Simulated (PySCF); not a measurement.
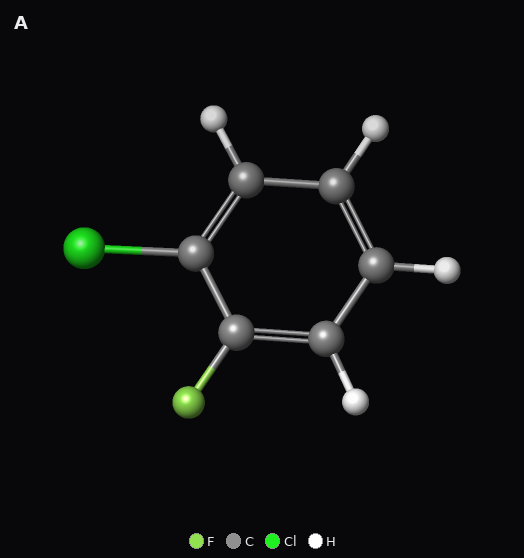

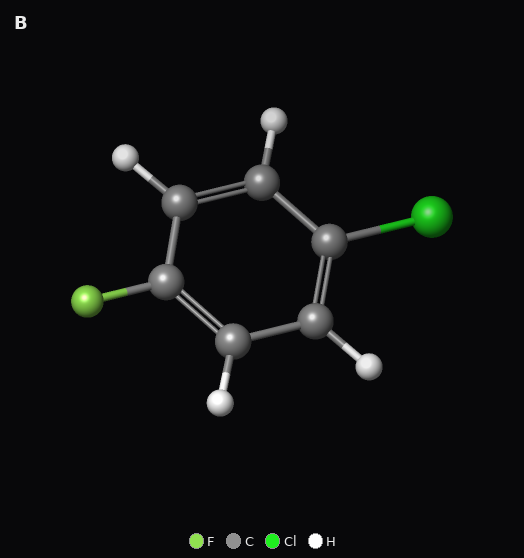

2 stationary structures of one formula. Geometries: PBE0-D3(BJ)/def2-SVP. Electronic energies: PBE0-D3(BJ)/def2-SVP (PySCF 2.14.0), without zero-point energy. No frequency run is at hand to confirm each as a minimum.

**How are they related?**

They are constitutional isomers of C6H4ClF: A `Fc1ccccc1Cl`, B `Fc1ccc(Cl)cc1`.

**Rank them by energy, lowest first.**

B is lowest; A lies 0.072 eV above it.

Cost: of two timed runs behind this (PBE0-D3(BJ)/def2-SVP geometry optimisation; inputs of 12 atoms), the shorter took 36 s of wall time and the longer 44 s, on one thread (processor not recorded).
